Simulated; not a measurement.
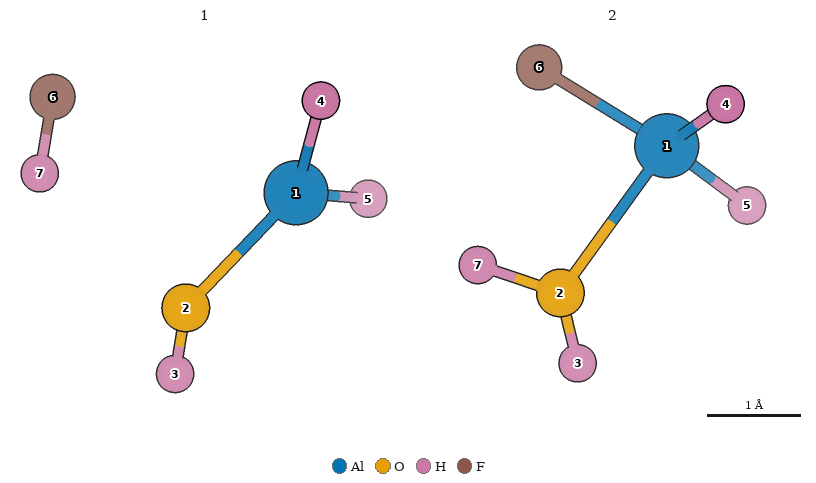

Two geometries of AlH₄OF, drawn at one scale. One is the start of a relaxation, the other its converged end. A ball-and-stick model, seen at a tilt.

Level of theory: RKS PBE0-D4/def2-mTZVP. (no spin polarisation; force threshold 0.03 eV/Å; at most 50 steps)

> Which of the two is the end point?

Structure 2 is the relaxed one. The run was meant to prepare an end point of a later path (reaction) calculation, from a guessed geometry; whether the relaxed structure still is that end point isn't judged here. The largest move after the best rigid fit is that of H7, 1.06 Å. By element the largest moves are H 1.06 Å, F 0.91 Å, Al 0.67 Å, O 0.40 Å. Near-neighbour distances that change, for instance: F6–H7 0.929 → 2.340 Å, O2–H7 2.202 → 0.970 Å, Al1–F6 2.884 → 1.688 Å, Al1–O2 1.757 → 2.011 Å. New bonds form, among them: Al1–F6 (2.88 → 1.69 Å), O2–H7 (2.20 → 0.97 Å). Bonds break, among them: F6–H7 (0.93 → 2.34 Å). Among the angles between lasting bonds that change: O2–Al1–H5 118.3° → 98.6°, O2–Al1–H4 114.7° → 105.5°, Al1–O2–H3 118.8° → 112.7°. After 16 accepted moves (18 points after the start) the energy has fallen by 120.7 kJ/mol. Largest force component: 0.73 eV/Å at the start, 0.012 eV/Å at the end. The line search rejected the trial steps at points 11, 13 of the run, counted from 0.

Limits of the set-up: the start holds two separate molecules, 2.2 Å apart at their closest, whose relative position is a soft coordinate.

The PBE0-D4/def2-mTZVP relaxation behind this (7 atoms in its input) took 25 s of wall time on one thread of Intel Xeon 6975P-C (Granite Rapids), with a peak memory of 0.15 GiB. The command was `dft run input.yaml --threads 1 --pin off --max-ram 2048MiB --backend cpu --events-out ev --progress --plain --runs-dir out`. The host was shared with other jobs. The program was a development build.
